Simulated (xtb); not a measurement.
# Run report: BSiH4OF, geometry relaxation (part 1 of 4)

The run: geometry relaxation of BSiH4OF. Method and program: GFN2-xTB (xtb 6.7.1).

The atoms were displaced at random from an optimised geometry.

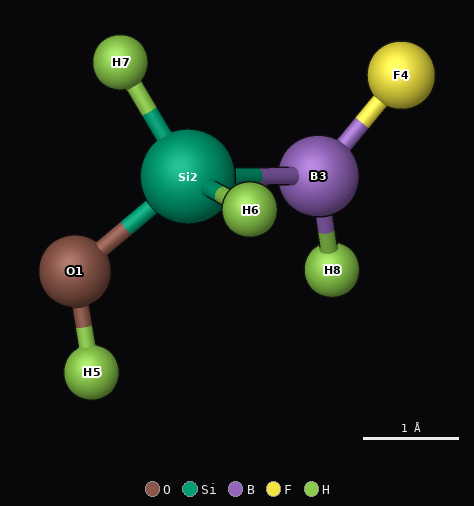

The structure as given in the input (ball-and-stick view, seen at a tilt; atoms are numbered from 1 in the order of the input).

Input (struc.xyz)
```
8

O     -1.14309     0.91352    -0.91093
Si     0.11174     0.76743     0.05567
B      0.62888    -1.26566     0.18723
F      1.89062    -1.54049     0.65773
H     -2.10080     0.43560    -0.68899
H     -0.14211     1.30866     1.35845
H      1.05254     1.55788    -0.62454
H     -0.21488    -2.15412     0.03934
```

Hardware: 1 thread of Intel Xeon (Granite Rapids), 16 GiB of memory available, shared host.

Run as:
```bash
xtb struc.xyz -o extreme --gfn 2 -c 0 > xtb.out
```

The program's output
```
* xtb version 6.7.1
   ID    Z sym.   atoms
    1    8 O      1
    2   14 Si     2
    3    5 B      3
    4    9 F      4
    5    1 H      5-8

           -------------------------------------------------
          |                Calculation Setup                |
           -------------------------------------------------

          program call               : xtb struc.xyz -o extreme --gfn 2 -c 0
          coordinate file            : struc.xyz
          omp threads                :                     1

           -------------------------------------------------
          |                 G F N 2 - x T B                 |
           -------------------------------------------------

      * Hamiltonian:
        H0-scaling (s, p, d)           1.850000    2.230000    2.230000
        zeta-weighting                 0.500000
      * Dispersion:
        s8                             2.700000
        a1                             0.520000
        a2                             5.000000
        s9                             5.000000
      * Repulsion:
        kExp                           1.500000    1.000000
        rExp                           1.000000
      * Coulomb:
        alpha                          2.000000
        third order                    shell-resolved
        anisotropic                    true
        a3                             3.000000
        a5                             4.000000
        cn-shift                       1.200000
        cn-exp                         4.000000
        max-rad                        5.000000

          ...................................................
          :                      SETUP                      :
          :.................................................:
          :  # basis functions                  26          :
          :  # atomic orbitals                  25          :
          :  # shells                           13          :
          :  # electrons                        24          :
          :  max. iterations                   250          :
          :  Hamiltonian                  GFN2-xTB          :
          :  restarted?                      false          :
          :  GBSA solvation                  false          :
          :  PC potential                    false          :
          :  electronic temp.          300.0000000     K    :
          :  accuracy                    1.0000000          :
          :  -> integral cutoff          0.2500000E+02      :
          :  -> integral neglect         0.1000000E-07      :
          :  -> SCF convergence          0.1000000E-05 Eh   :
          :  -> wf. convergence          0.1000000E-03 e    :
          :  Broyden damping             0.4000000          :
          :  net charge                          0          :
          :  unpaired electrons                  0          :
          ...................................................

 iter      E             dE          RMSdq      gap      omega  full diag
   1    -13.7960243 -0.137960E+02  0.105E+01    3.25       0.0  T
   2    -13.8921085 -0.960842E-01  0.694E+00    1.95       1.0  T
   3    -13.9008814 -0.877292E-02  0.359E+00    2.77       1.0  T
   4    -13.9079623 -0.708086E-02  0.242E+00    2.37       1.0  T
   5    -13.9189377 -0.109754E-01  0.107E+00    2.57       1.0  T
   6    -13.9202802 -0.134250E-02  0.222E-01    2.66       1.0  T
   7    -13.9202254  0.547869E-04  0.219E-01    2.64       1.0  T
   8    -13.9203127 -0.873405E-04  0.411E-02    2.66       1.0  T
   9    -13.9203140 -0.130112E-05  0.161E-02    2.66       2.2  T
  10    -13.9203144 -0.397703E-06  0.177E-03    2.66      20.0  T
  11    -13.9203144  0.179505E-08  0.153E-03    2.66      23.1  T
  12    -13.9203144 -0.191764E-08  0.771E-04    2.66      45.9  T
  13    -13.9203144 -0.105273E-08  0.160E-04    2.66     220.9  T

   *** convergence criteria satisfied after 13 iterations ***

         #    Occupation            Energy/Eh            Energy/eV
      -------------------------------------------------------------
         1        2.0000           -0.7961111             -21.6633
       ...           ...                  ...                  ...
         6        2.0000           -0.5091911             -13.8558
         7        2.0000           -0.5037452             -13.7076
         8        2.0000           -0.4864821             -13.2379
         9        2.0000           -0.4791178             -13.0375
        10        2.0000           -0.4696036             -12.7786
        11        2.0000           -0.4199526             -11.4275
        12        2.0000           -0.3683217             -10.0225 (HOMO)
        13                         -0.2705505              -7.3621 (LUMO)
        14                         -0.1684390              -4.5835
        15                         -0.1407568              -3.8302
        16                         -0.1219001              -3.3171
        17                         -0.0542663              -1.4767
       ...                                ...                  ...
        25                          0.8624522              23.4685
      -------------------------------------------------------------
                  HL-Gap            0.0977712 Eh            2.6605 eV
             Fermi-level           -0.3194361 Eh           -8.6923 eV

 SCC (total)                   0 d,  0 h,  0 min,  0.003 sec
 SCC setup                      ...        0 min,  0.000 sec (  1.878%)
 Dispersion                     ...        0 min,  0.000 sec (  0.832%)
 classical contributions        ...        0 min,  0.000 sec (  0.294%)
 integral evaluation            ...        0 min,  0.001 sec ( 16.347%)
 iterations                     ...        0 min,  0.002 sec ( 50.728%)
 molecular gradient             ...        0 min,  0.001 sec ( 27.248%)
 printout                       ...        0 min,  0.000 sec (  2.101%)

         :::::::::::::::::::::::::::::::::::::::::::::::::::::
         ::                     SUMMARY                     ::
         :::::::::::::::::::::::::::::::::::::::::::::::::::::
         :: total energy             -13.851489997553 Eh    ::
         :: gradient norm              0.144904207179 Eh/a0 ::
         :: HOMO-LUMO gap              2.660488410743 eV    ::
         ::.................................................::
         :: SCC energy               -13.920312454044 Eh    ::
         :: -> isotropic ES            0.060489528387 Eh    ::
         :: -> anisotropic ES          0.003464905349 Eh    ::
         :: -> anisotropic XC         -0.001912958212 Eh    ::
         :: -> dispersion             -0.003394021841 Eh    ::
         :: repulsion energy           0.068822456490 Eh    ::
         :: add. restraining           0.000000000000 Eh    ::
         :: total charge               0.000000000000 e     ::
         :::::::::::::::::::::::::::::::::::::::::::::::::::::

      -----------------------------------------------------------
     |                   =====================                   |
     |                        A N C O P T                        |
     |                   =====================                   |
     |               Approximate Normal Coordinate               |
     |                Rational Function Optimizer                |
      -----------------------------------------------------------
      -----------------------------------------------------------
     |                   =====================                   |
     |                        A N C O P T                        |
     |                   =====================                   |
     |               Approximate Normal Coordinate               |
     |                Rational Function Optimizer                |
      -----------------------------------------------------------

          ...................................................
          :                      SETUP                      :
          :.................................................:
          :   optimization level           extreme          :
          :   max. optcycles                   200          :
          :   ANC micro-cycles                  20          :
          :   degrees of freedom                18          :
          :.................................................:
          :   RF solver                   davidson          :
          :   write xtbopt.log                true          :
          :   linear?                        false          :
          :   energy convergence         0.5000000E-07 Eh   :
          :   grad. convergence          0.5000000E-04 Eh/α :
          :   maxmium RF displ.          1.0000000          :
          :   Hlow (freq-cutoff)         0.1000000E-01      :
          :   Hmax (freq-cutoff)         5.0000000          :
          :   S6 in model hess.         20.0000000          :
          ...................................................

generating ANC from exact Hessian ...
Using Lindh-Hessian (1995)
 Shifting diagonal of input Hessian by    8.3522311277254759E-003
 Lowest  eigenvalues of input Hessian
    0.000000    0.000000    0.000000    0.000000    0.000000    0.000000
    0.010000    0.012676    0.013385    0.022968    0.024499    0.030395
    0.036284    0.058482    0.067359    0.101033    0.170492    0.207390
 Highest eigenvalues
    0.495358    0.606076    0.732457    0.858637    1.308078    1.818411

........................................................................
.............................. CYCLE    1 ..............................
........................................................................

 iter      E             dE          RMSdq      gap      omega  full diag
   1    -13.9203144 -0.139203E+02  0.779E-05    2.66       0.0  T
   2    -13.9203144 -0.754774E-11  0.263E-05    2.66    1342.3  T
   3    -13.9203144 -0.241407E-11  0.205E-05    2.66    1726.5  T
     SCC iter.                  ...        0 min,  0.001 sec
     gradient                   ...        0 min,  0.001 sec
 * total energy  :   -13.8514900 Eh     change       -0.1356781E-10 Eh
   gradient norm :     0.1449045 Eh/α   predicted     0.0000000E+00 (-100.00%)
   displ. norm   :     0.3134199 α      lambda       -0.2898825E-01
   maximum displ.:     0.1202847 α      in ANC's #4, #11, #5, ...

........................................................................
.............................. CYCLE    2 ..............................
........................................................................

 iter      E             dE          RMSdq      gap      omega  full diag
   1    -13.9431402 -0.139431E+02  0.108E+00    2.85       0.0  T
   2    -13.9432591 -0.118814E-03  0.686E-01    2.82       1.0  T
   3    -13.9432847 -0.256108E-04  0.143E-01    2.80       1.0  T
   4    -13.9432890 -0.435208E-05  0.575E-02    2.80       1.0  T
   5    -13.9432893 -0.288926E-06  0.211E-02    2.80       1.7  T
   6    -13.9432896 -0.296859E-06  0.839E-03    2.80       4.2  T
   7    -13.9432897 -0.105300E-06  0.250E-03    2.80      14.2  T
   8    -13.9432897 -0.573446E-08  0.115E-03    2.80      30.8  T
   9    -13.9432897 -0.736433E-09  0.261E-04    2.80     135.3  T
  10    -13.9432897 -0.562217E-10  0.114E-04    2.80     310.0  T
     SCC iter.                  ...        0 min,  0.001 sec
     gradient                   ...        0 min,  0.001 sec
 * total energy  :   -13.8714299 Eh     change       -0.1993988E-01 Eh
   gradient norm :     0.0730325 Eh/α   predicted    -0.1591791E-01 ( -20.17%)
   displ. norm   :     0.4923265 α      lambda       -0.1992640E-01
   maximum displ.:     0.2201929 α      in ANC's #4, #3, #5, ...

........................................................................
.............................. CYCLE    3 ..............................
........................................................................

 iter      E             dE          RMSdq      gap      omega  full diag
   1    -13.9653482 -0.139653E+02  0.203E+00    2.82       0.0  T
   2    -13.9657300 -0.381808E-03  0.127E+00    2.77       1.0  T
   3    -13.9657849 -0.548035E-04  0.302E-01    2.74       1.0  T
   4    -13.9658000 -0.151844E-04  0.973E-02    2.75       1.0  T
   5    -13.9658111 -0.111116E-04  0.757E-02    2.75       1.0  T
   6    -13.9658168 -0.564186E-05  0.205E-02    2.75       1.7  T
   7    -13.9658172 -0.367877E-06  0.692E-03    2.75       5.1  T
   8    -13.9658172 -0.340128E-07  0.176E-03    2.75      20.0  T
   9    -13.9658172 -0.872964E-09  0.713E-04    2.75      49.6  T
  10    -13.9658172 -0.520430E-09  0.199E-04    2.75     177.3  T
     SCC iter.                  ...        0 min,  0.001 sec
     gradient                   ...        0 min,  0.001 sec
 * total energy  :   -13.8643130 Eh     change        0.7116888E-02 Eh
   gradient norm :     0.1332266 Eh/α   predicted    -0.1237813E-01 (-273.93%)
   displ. norm   :     0.2678517 α      lambda       -0.2341571E-01
   maximum displ.:     0.1365845 α      in ANC's #4, #5, #11, ...

........................................................................
.............................. CYCLE    4 ..............................
........................................................................

 iter      E             dE          RMSdq      gap      omega  full diag
   1    -13.9554364 -0.139554E+02  0.110E+00    2.82       0.0  T
   2    -13.9555407 -0.104286E-03  0.681E-01    2.84       1.0  T
   3    -13.9555580 -0.172849E-04  0.140E-01    2.85       1.0  T
   4    -13.9555664 -0.834076E-05  0.609E-02    2.85       1.0  T
   5    -13.9555670 -0.655816E-06  0.316E-02    2.85       1.1  T
   6    -13.9555674 -0.425732E-06  0.100E-02    2.85       3.5  T
   7    -13.9555677 -0.289804E-06  0.403E-03    2.85       8.8  T
   8    -13.9555677 -0.146807E-07  0.900E-04    2.85      39.3  T
   9    -13.9555677 -0.320368E-09  0.289E-04    2.85     122.4  T
     SCC iter.                  ...        0 min,  0.001 sec
     gradient                   ...        0 min,  0.001 sec
 * total energy  :   -13.8752031 Eh     change       -0.1089014E-01 Eh
   gradient norm :     0.0212107 Eh/α   predicted    -0.1254783E-01 (  15.22%)
   displ. norm   :     0.2040488 α      lambda       -0.2036014E-02
   maximum displ.:     0.1020939 α      in ANC's #1, #4, #3, ...

........................................................................
.............................. CYCLE    5 ..............................
........................................................................

 iter      E             dE          RMSdq      gap      omega  full diag
   1    -13.9569318 -0.139569E+02  0.856E-01    2.86       0.0  T
   2    -13.9569442 -0.124089E-04  0.542E-01    2.86       1.0  T
   3    -13.9569512 -0.697159E-05  0.439E-02    2.86       1.0  T
   4    -13.9569514 -0.193475E-06  0.136E-02    2.86       2.6  T
   5    -13.9569514 -0.111993E-07  0.346E-03    2.86      10.2  T
   6    -13.9569514 -0.462964E-08  0.185E-03    2.86      19.1  T
   7    -13.9569514 -0.216983E-08  0.485E-04    2.86      72.9  T
   8    -13.9569514 -0.180908E-09  0.370E-04    2.86      95.6  T
     SCC iter.                  ...        0 min,  0.001 sec
     gradient                   ...        0 min,  0.001 sec
 * total energy  :   -13.8755254 Eh     change       -0.3222257E-03 Eh
   gradient norm :     0.0104530 Eh/α   predicted    -0.1060388E-02 ( 229.08%)
   displ. norm   :     0.0858623 α      lambda       -0.6976646E-03
   maximum displ.:     0.0661795 α      in ANC's #4, #1, #5, ...

........................................................................
.............................. CYCLE    6 ..............................
........................................................................
```

The xtb run behind this (8 atoms in its input) needed 0.07 s (wall time) on one thread of Intel Xeon 6975P-C (Granite Rapids). The machine was shared with other jobs.
